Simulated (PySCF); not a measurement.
## NMR shielding calculation, with input and output: C7H13FO2

- system: C7H13FO2, SMILES CO[C@@H]1CCC[C@H](F)OC1
- method: GIAO PBE0/pcSseg-1 NMR shielding, non-relativistic, gas phase (PySCF 2.14.0)

The geometry comes from this level: GFN2-xTB. Figures and captions count atoms from 1; the log counts them from 0 in places.

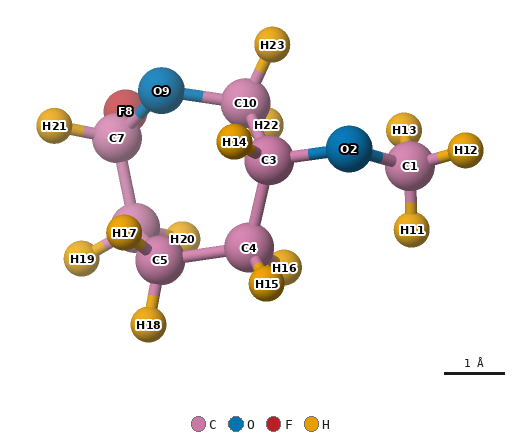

Figure 1. The input geometry (ball-and-stick view, seen at a tilt; atoms are numbered from 1 in the order of the input). Bond lengths as drawn: C–C 1.53 to 1.54 Å, C–F 1.40 Å, C–H 1.09 to 1.10 Å and C–O 1.37 to 1.42 Å.

Summary

```csv
quantity,value
outcome,converged
total energy,−524.201705 hartree
HOMO,−7.29 eV
LUMO,1.32 eV
dipole moment,2.32 D
"isotropic shielding, C",71.9 to 165.7 ppm
"isotropic shielding, O",248.7 to 297.5 ppm
"isotropic shielding, F",311.3 ppm
"isotropic shielding, H",26.0 to 30.5 ppm
hardware,"1 CPU thread, shared host"
wall time,53 s
peak memory,1.3 GiB
```

Input
```
{"job": {"xc": "PBE0", "basis": "pcSseg-1", "kind": "nmr", "pop": false}, "charge": 0, "multiplicity": 1}
C      2.897240     0.458310    -0.454539
O      2.219947     0.645435     0.767138
C      0.829540     0.386031     0.782423
C      0.484662    -1.082978     0.508387
C     -1.003372    -1.385228     0.688161
C     -1.865130    -0.826844    -0.444989
C     -2.230408     0.651475    -0.263239
F     -2.537410     1.148758    -1.533438
O     -1.302725     1.464815     0.325634
C      0.039658     1.347939    -0.126809
H      2.896681    -0.589824    -0.769951
H      3.924168     0.766046    -0.265177
H      2.482208     1.077275    -1.255468
H      0.543069     0.626455     1.814018
H      1.067681    -1.696481     1.198514
H      0.778820    -1.349782    -0.509479
H     -1.350472    -0.987820     1.643822
H     -1.129816    -2.469210     0.710062
H     -2.798755    -1.385667    -0.520700
H     -1.341807    -0.938690    -1.397210
H     -3.148103     0.778379     0.326726
H      0.067165     1.040026    -1.176245
H      0.472407     2.348564    -0.037562
```

The first line tells a small driver script what to run in PySCF; the rest is the geometry in Å.

Launch command:
```bash
OMP_NUM_THREADS=1 python <driver script> task.json out
```

Output
```
coarse grid: 18920 points
cycle   1  E = -523.9763594567  dE =  1.343e+00  |g| = 8.599e-01  |ddm| = 4.117e+00
cycle   2  E = -523.8699896797  dE =  1.064e-01  |g| = 1.191e+00  |ddm| = 1.540e+00
cycle   3  E = -524.1074014200  dE = -2.374e-01  |g| = 9.518e-02  |ddm| = 9.594e-01
cycle   4  E = -524.1088264460  dE = -1.425e-03  |g| = 4.531e-02  |ddm| = 9.332e-02
cycle   5  E = -524.1092673887  dE = -4.409e-04  |g| = 8.607e-03  |ddm| = 4.091e-02
cycle   6  E = -524.1092788533  dE = -1.146e-05  |g| = 3.757e-03  |ddm| = 9.202e-03
cycle   7  E = -524.1092814599  dE = -2.607e-06  |g| = 5.638e-04  |ddm| = 3.184e-03
final grid: 182312 points
cycle   8  E = -524.2016594191  dE = -9.647e-05  |g| = 1.523e-02  |ddm| = 4.869e-02
cycle   9  E = -524.2016149859  dE =  4.443e-05  |g| = 2.202e-02  |ddm| = 2.481e-02
cycle  10  E = -524.2017047507  dE = -8.976e-05  |g| = 1.513e-03  |ddm| = 1.502e-02
cycle  11  E = -524.2017052171  dE = -4.665e-07  |g| = 3.965e-04  |ddm| = 1.789e-03
cycle  12  E = -524.2017052468  dE = -2.972e-08  |g| = 1.278e-04  |ddm| = 4.421e-04
cycle  13  E = -524.2017052493  dE = -2.484e-09  |g| = 4.582e-05  |ddm| = 1.159e-04
cycle  14  E = -524.2017052497  dE = -3.397e-10  |g| = 6.739e-06  |ddm| = 3.502e-05
```

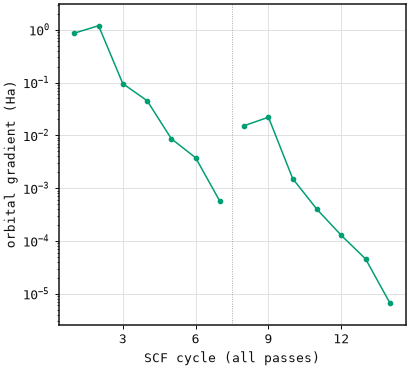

Figure 2. Convergence of the self-consistent field: orbital gradient against the SCF cycle. The dotted line marks the change from a coarse to the final integration grid. The first 7 cycles use a coarse grid, the final grid takes over at cycle 8, and the field converges after 14 cycles in all.

```
converged SCF energy = -524.2017052497

GIAO shielding tensors (ppm)
atom      isotropic    diamagn.    paramagn.     s11        s22        s33       span
  0 C      134.430     245.243    -110.813    107.762    113.006    182.522     74.760
  1 O      297.533     394.147     -96.614    235.678    299.258    357.662    121.984
  2 C      106.454     247.267    -140.813     82.530     89.357    147.475     64.945
  3 C      150.328     249.887     -99.559    141.557    148.106    161.320     19.762
  4 C      165.711     248.623     -82.912    159.569    167.105    170.459     10.889
  5 C      147.713     251.600    -103.887    127.675    147.156    168.310     40.635
  6 C       71.942     239.440    -167.498     43.619     73.744     98.464     54.844
  7 F      311.288     474.041    -162.753    218.312    334.516    381.034    162.723
  8 O      248.708     396.677    -147.969    192.947    265.218    287.958     95.011
  9 C      116.991     249.093    -132.103     83.098    119.723    148.151     65.053
 10 H       28.230      29.896      -1.665     23.867     26.888     33.937     10.070
 11 H       28.124      27.604       0.521     23.926     25.622     34.826     10.900
 12 H       28.700      30.042      -1.342     23.953     27.488     34.659     10.706
 13 H       27.951      32.033      -4.083     23.959     29.542     30.352      6.393
 14 H       29.734      31.541      -1.807     24.575     28.802     35.825     11.250
 15 H       29.949      33.137      -3.188     25.999     29.984     33.865      7.866
 16 H       30.472      31.409      -0.936     27.452     28.249     35.716      8.264
 17 H       30.066      30.172      -0.106     23.875     28.543     37.781     13.905
 18 H       29.465      29.487      -0.022     24.566     28.292     35.537     10.971
 19 H       29.993      31.827      -1.833     27.740     28.998     33.242      5.502
 20 H       25.962      27.894      -1.931     23.138     24.377     30.373      7.235
 21 H       27.435      32.443      -5.007     23.052     27.925     31.330      8.277
 22 H       27.640      30.428      -2.788     22.175     28.674     32.072      9.898
```

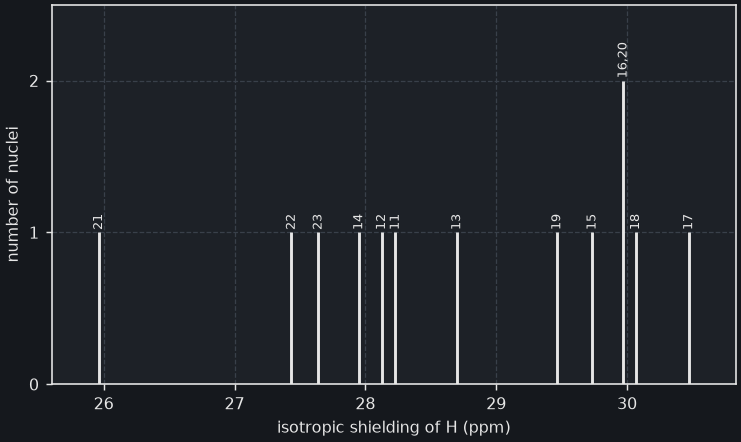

Figure 3. Isotropic shieldings of the hydrogen nuclei in this fixed geometry, labelled by atom number; shielding grows to the right, so chemical shift grows to the left. The least shielded is H21 (26.0 ppm), the most shielded H17 (30.5 ppm).

Hardware: one thread of Arm Neoverse V1. The machine was shared with other jobs.
